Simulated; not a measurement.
Frequency calculation, with input and output: TiF₄

TiF₄, SMILES [F][Ti]([F])([F])[F], computed with PBE/def2-SVP, RKS.

The geometry was optimised with PBE/def2-SVP.

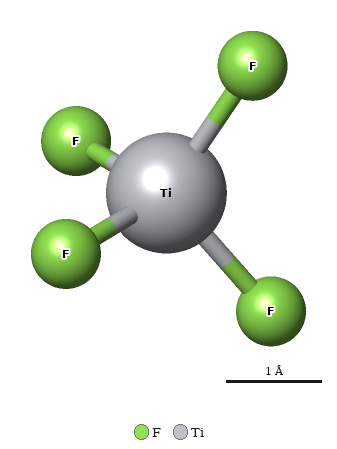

Fig. 1: The structure as given in the input (ball-and-stick view, seen on its broad side). Sticks mark near contacts. Bond lengths as drawn: F–Ti 1.74 Å.

The input
```yaml
crystal:
  periodic: [false, false, false]
  atoms:
    - {symbol: F, position_ang: [0.175596, -0.758811, 1.560849]}
    - {symbol: Ti, position_ang: [-0.000004, 0.000009, 0.000003]}
    - {symbol: F, position_ang: [-1.253587, 1.210409, 0.079678]}
    - {symbol: F, position_ang: [-0.428951, -1.204130, -1.186982]}
    - {symbol: F, position_ang: [1.506936, 0.752543, -0.453548]}
basis:
  gaussian:
    orbitals: def2-SVP
hamiltonian:
  xc: pbe
phonons:
  temperatures:
    t_min: 298.15
    t_max: 298.15
    t_step: 1
```

Run on 1 thread of Arm Neoverse V2, 24 GiB of memory available, shared host.

Launch command:
```bash
dft run job.yaml --threads 1 --pin off --max-ram 3480MiB --events-out events.jsonl --progress --plain --runs-dir runs
```

What the program printed
```
Functional definition: PBE
  name "PBE"
  parameter kappa = 0.804
  parameter beta = 0.06672455060314922
  exchange = pbe_x(kappa = kappa, mu = beta*pi^2/3)
  correlation = pbe_c(beta = beta)
972 factors; their error is unknown
mean field evaluation 1: about -33956.1389 eV, gradient 6.9e1 eV
mean field evaluation 2: about -33678.7149 eV, gradient 4.3e2 eV
mean field evaluation 4: about -33963.0061 eV, gradient 1.8e1 eV
mean field evaluation 8: about -33963.6219 eV, gradient 2.1e-1 eV
mean field evaluation 16: about -33963.5788 eV, gradient 6.0e-6 eV
mean field -33963.57877515 eV, -1248.1384986461 hartree, gradient 6.0e-6 eV, S^2 0.000000; 0 other end points of the search recorded, 0 dependent functions left out
the calculation of the forces begins
reference -33963.57887256 eV, -1248.1385022260 hartree; 29, 29 occupied and 58, 58 virtual orbitals, 972 factors
these checks for a lower state are left out or cut short: stability, starts, cluster_reference, orbital_swaps, neighbouring_geometries, increment
972 factors; their error is unknown
mean field -33963.57877012 eV, -1248.1384984615 hartree, gradient 2.2e-6 eV, S^2 0.000000; 0 other end points of the search recorded, 0 dependent functions left out
[... from here on the field's lines of each further geometry are left out, up to the last ...]
the calculation of the forces begins
reference -33963.57886202 eV, -1248.1385018386 hartree; 29, 29 occupied and 58, 58 virtual orbitals, 972 factors
these checks for a lower state are left out or cut short: stability, starts, cluster_reference, orbital_swaps, neighbouring_geometries, increment
972 factors; their error is unknown
mean field evaluation 192: about -33963.6222 eV, gradient 8.8e-2 eV
mean field -33963.57876485 eV, -1248.1384982679 hartree, gradient 1.9e-6 eV, S^2 0.000000; 0 other end points of the search recorded, 0 dependent functions left out
the calculation of the forces begins
reference -33963.57886226 eV, -1248.1385018475 hartree; 29, 29 occupied and 58, 58 virtual orbitals, 972 factors
Total energy: -33963.57887256 eV, -1248.1385022260 hartree
Atom 0 at     0.175596    -0.758811     1.560849 Å, force     0.000089    -0.000215     0.000419 eV/Å
Atom 1 at    -0.000004     0.000009     0.000003 Å, force     0.000019    -0.000023    -0.000018 eV/Å
Atom 2 at    -1.253587     1.210409     0.079678 Å, force    -0.000322     0.000331    -0.000026 eV/Å
Atom 3 at    -0.428951    -1.204130    -1.186982 Å, force    -0.000187    -0.000343    -0.000315 eV/Å
Atom 4 at     1.506936     0.752543    -0.453548 Å, force     0.000402     0.000250    -0.000059 eV/Å
Dipole moment:    -0.000003     0.000007     0.000004 e Å
Vibrations: 190.38 190.39 214.17 214.17 214.17 709.30 809.44 809.44 809.45 cm⁻¹, zero-point energy 0.257944 eV
```

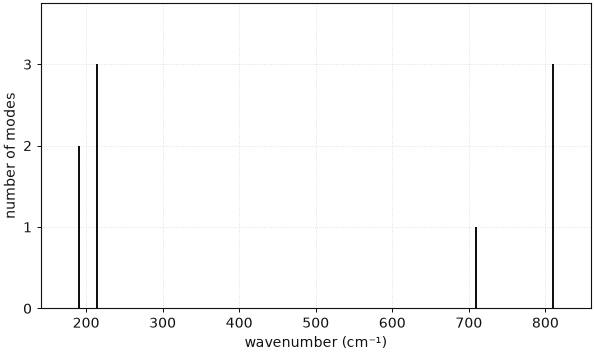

Fig. 2: Harmonic vibrational wavenumbers from the force constants; neighbouring modes closer than 3 cm⁻¹ are counted in one stick. 9 modes from 190 to 809 cm⁻¹, none imaginary.

Results in brief

```csv
quantity,value
outcome,converged
total energy,−1248.138502 hartree
basis functions,87
largest force,0.001 eV/Å
zero-point energy,0.009479 hartree
dipole moment,0.00 D
"wavenumbers, lowest and highest",190 and 809 cm⁻¹
wall time,48 s
peak memory,0.12 GiB
```
